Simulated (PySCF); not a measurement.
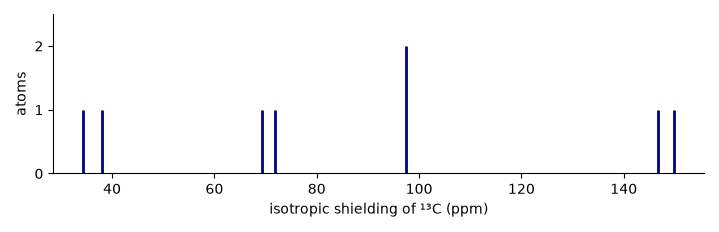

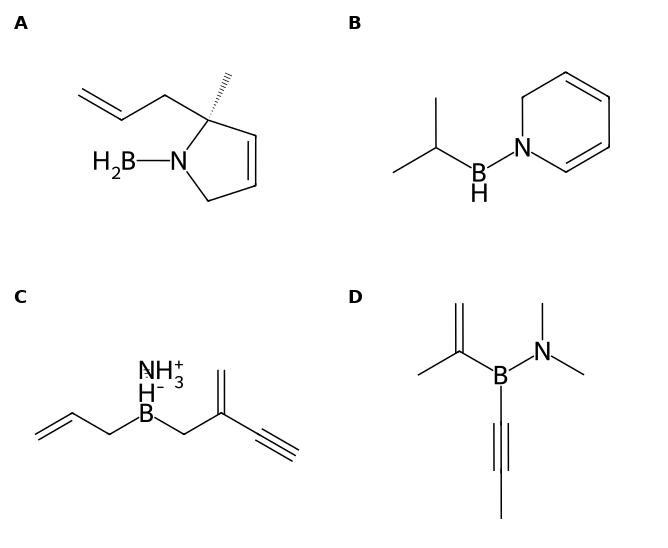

The sticks are computed shieldings of one of the molecules, for one fixed geometry (GFN2-xTB) with near-equal lines merged to their mean. Low shielding means a high chemical shift. Method: GIAO PBE0/pcSseg-1 NMR shielding, non-relativistic, gas phase (PySCF 2.14.0).

> Which molecule gives this pattern?

C, `C#CC(=C)C[B@@H-]([NH3+])CC=C`. Its 8 C atoms give lines at 34.3, 38.1, 69.3, 71.9, 97.4 (2 atoms), 146.7, 149.9 ppm.

The geometry is semi-empirical. Around B such bond lengths and angles can be off by a tenth of an ångström or more and by several degrees, and values that hang on the shape move with them.

Time and hardware: 4 timed runs behind this (PBE0/pcSseg-1 NMR shielding; inputs of 24 atoms) took 1.8 to 2 min of wall time each, on one thread of Arm Neoverse N1. The hosts were shared with other jobs, which can slow a run.
